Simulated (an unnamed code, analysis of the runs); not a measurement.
# Scatterers in a linear Ru chain, part 5 of 5

Which defect blocks the current most, and in which spin?

unnamed code; DFT LDA, plane waves, PAW; relaxation of a chain's period (the session's first sound run).

So far, transmission at the energy nearest the Fermi level, one spin: step 5 (the open system, 14 atoms, defect CC set into the chain) 1.34; step 8 (transmission between the leads, 12 atoms, defect one Ru replaced by B) 2.75.

**9. Landauer integrals, 12 atoms (continued)**

The two levels move by half the bias each and T(E) is held rigid. The current from the zero-bias T(E) by bias:

| bias (V) | current from the zero-bias T(E) (μA) |
| --- | --- |
| 0.000 | 0 |
| 0.100 | 21.3 |
| 0.200 | 42.4 |
| 0.300 | 63.5 |
| 0.400 | 84.4 |
| 0.500 | 105 |
| 0.600 | 126 |
| 0.700 | 146 |
| 0.800 | 166 |
| 0.900 | 187 |
| 1.000 | 207 |
| 1.100 | 227 |
| 1.200 | 247 |
| 1.300 | 268 |
| 1.400 | 288 |
| 1.500 | 308 |
| 1.600 | 329 |
| 1.700 | 349 |
| 1.800 | 370 |
| 1.900 | 390 |
| 2.000 | 410 |

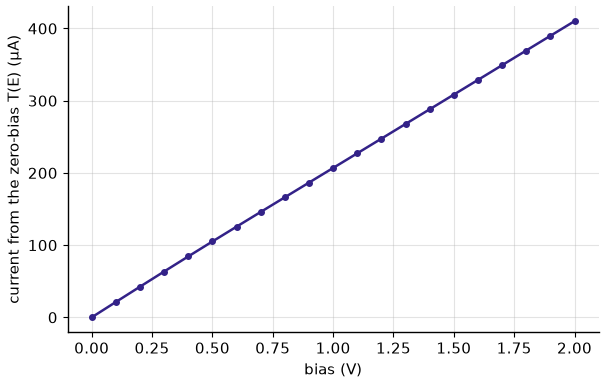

Current from the zero-bias T(E) against bias.

The thermopower is -1.38 μV/K. The Lorenz ratio is 0.99, where the Wiedemann-Franz law gives 1. Moving the level by up to 0.1 eV either way gives -2.2 to -0.26 μV/K.

**10. A repeat with changed settings**

This step: DFT LDA, plane waves, PAW; transmission of a junction in a chain; changed: output.transmission.e_range = [-0.02, 0.02], output.transmission.de = 0.01, scf.max_iter = 80 (unnamed code).

System of this step: linear Ru chain, CC set into the chain. The cell holds 14 atoms: 12 Ru and 2 C. Cell: a = 7.500 Å, b = 7.500 Å, c = 28.434 Å, α = 90.0°, β = 90.0°, γ = 90.0°. Regions: held atoms, 7 atoms (7 Ru); free atoms, 7 atoms (5 Ru and 2 C). Vacuum lies along a and b. The structure's axis is c.

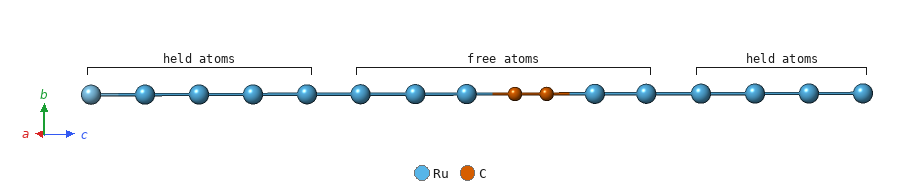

The cell of this step (ruthenium blue, carbon orange). Some periodic images of atoms are drawn too.

The input of the transmission run (CC set into the chain) is made doubtful on purpose. The ELF is not written this time.

Input file input.yaml:

```yaml
crystal:
  lattice:
    - [7.5, 0.0, 0.0]
    - [0.0, 7.5, 0.0]
    - [0.0, 0.0, 28.434073866]
  atoms:
    - { symbol: Ru, position: [0.5, 0.5, 0.0] }
    - { symbol: Ru, position: [0.5, 0.5, 0.075208105] }
    - { symbol: Ru, position: [0.5, 0.5, 0.150416211] }
    - { symbol: Ru, position: [0.5, 0.5, 0.225624316] }
    - { symbol: Ru, position: [0.5, 0.5, 0.3001605771] }
    - { symbol: Ru, position: [0.5, 0.5, 0.3765414328] }
    - { symbol: Ru, position: [0.5, 0.5, 0.448091435] }
    - { symbol: Ru, position: [0.5, 0.5, 0.6266532697] }
    - { symbol: Ru, position: [0.5, 0.5, 0.6982393951] }
    - { symbol: Ru, position: [0.5, 0.5, 0.774375684] }
    - { symbol: Ru, position: [0.5, 0.5, 0.849583789] }
    - { symbol: Ru, position: [0.5, 0.5, 0.924791895] }
    - { symbol: C, position: [0.5, 0.5, 0.5152754126] }
    - { symbol: C, position: [0.5, 0.5, 0.5594451626] }
kpoints:
  mp_grid: { grid: [1, 1, 5] }
scf:
  occupations: { method: fermi_dirac, width: 0.05 }
  max_iter: 80
hamiltonian:
  xc: lda
output:
  transmission:
    e_range: [-0.02, 0.02]
    de: 0.01
    kmesh: [1, 1]
    reduced_basis: true
    leads: [[11, 0]]
  dos: { projected: true, e_range: [-4, 3] }
  write_potential: true
  write_density: true
  volumetric_format: npy
```

Launch:

```console
dft run input.yaml --threads 4 --pin off --max-ram 8192MiB --backend cpu --events-out ev --progress --plain --runs-dir out
```

Numbers of over 12 decimals in the logs are rounded to 6 here.

The log of the run:

```text
[...]
Crystal: 14 atoms, lattice volume = 1599.417 Å³
Basis set: ecut = 420 eV, 31295 PW (Γ)
Bands: 120, of which v1, the nominal top of the filled ones, is band 100 counted from 1 (99 counted from 0)
Symmetry: 8 space group operations
[...]
k-points: 3 of 5 (time reversal used)
[...]
SCF iter   1: F=—  HF=-69524.563562 eV  |F-HF|=—  |Δ(HF+E_count)|=         —  Δρ=1.41e-2  dr2=1.38e1  ethr=1.77e-3  ⟨swp⟩=6.3  Hψ=1415  notcnv=0
[...]
SCF iter  13: F=-69524.242848 eV  HF=-69524.242848 eV  |F-HF|=7.04e-8  |Δ(HF+E_count)|=   2.73e-8  Δρ=1.64e-6  dr2=8.98e-8  ethr=5.00e-11  ⟨swp⟩=10.0  Hψ=934  notcnv=0
SCF 1 converged in 13 iterations: F = -69524.242848 eV  dr2 = 8.98e-8
[...]
transmission: 36 of 216 steps passed
transmission: 72 of 216 steps passed
[...]
transmission: 216 of 216 steps passed
SCF converged after 13 iterations
Free energy (F): -69524.242848 eV
[...]
Internal energy: -69523.857315 eV  (E = F + TS)
E sigma→0 (E₀):  -69524.050081 eV
Entropy (-TS):   -0.385532 eV (-27.538 meV/atom)
Fermi energy:    -2.298325 eV
[...]
--- Band table (eV) ---
  k-point 0: bands = [... 96 lower, -2.4651, -2.4628, -2.2970, -2.2955, -2.2468, -2.1971, -2.1717, -2.1704, ... 16 higher]
  k-point 1: bands = [... 96 lower, -2.4643, -2.4621, -2.2977, -2.2961, -2.2870, -2.1747, -2.1713, -2.1700, ... 16 higher]
  k-point 2: bands = [... 96 lower, -2.4631, -2.4610, -2.3265, -2.2988, -2.2972, -2.2851, -2.2851, -2.1706, ... 16 higher]
--- Transmission ---
  basis      : 497 plane waves across, 36 finite elements along
  points     : 1, standing for a mesh of 1 x 1
[...]
channels       : 6.000000e0 a spin
    conductance    : none, the energies end too early or step too widely for 300 K: set another output.transmission.e_range or a lower de, or, where they end at an eighth of basis.ecutwfc, a higher one
  junction   : crystal 0 to crystal 0, 0.37 to 26.67 Å
    transmission   : 1.345156e0 a spin
[...]
```

The job ended after 28 s (4 threads of Arm Neoverse V2, shared host; peak memory 2.5 GiB; 1.7 min of CPU time).

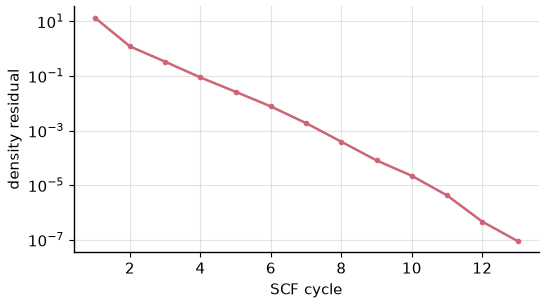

Residual by cycle in this run.

The run finished. A setting was moved off its sound value on purpose, so it serves as a test and not as the result.

The fault put into the input: a range too narrow for a conductance (output.transmission.e_range = [-0.02, 0.02] and output.transmission.de = 0.01).

**11. Outcome**

| Quantity | Value |
| --- | --- |
| conductance of the perfect wire | 6.00 G₀ |
| conductance, CC set into the chain | 1.34 G₀ |
| thermopower, CC set into the chain | -1.64 μV/K |
| conductance, one Ru replaced by B | 2.75 G₀ |
| thermopower, one Ru replaced by B | -1.38 μV/K |

**Reading.** The lowest conductance comes with CC set into the chain (1.34 G₀) and the highest with one Ru replaced by B (2.75 G₀). With CC set into the chain, 22 % of the conductance of that run's own lead (6.00 G₀) is left, so it blocks most of the current. With one Ru replaced by B, 46 % of the conductance of that run's own lead (6.00 G₀) is left. Transport is coherent and elastic here: the atoms are frozen, so scattering by vibrations plays no part. The free region is short: held atoms still bear up to 1.8 eV/Å after a relaxation. A junction with open d shells ran without spin, and none was tried there; atoms at the junction may want a moment. A cell with an odd number of electrons ran without spin; a level of the scatterer near the Fermi level could split if spin were allowed. The lead's cell of one atom keeps the chain straight and evenly spaced; a zigzag or dimerised form may lie lower.

[Logs are printed without paths, hosts, clocks, repeated set-up lines and the standing remarks that a program may print on its own settings, such as how far it seeks lower states.]

[Hosts, paths, dates, database ids (printed as entryN), source tags and the programs' standing remarks are cut or masked in the printed files.]
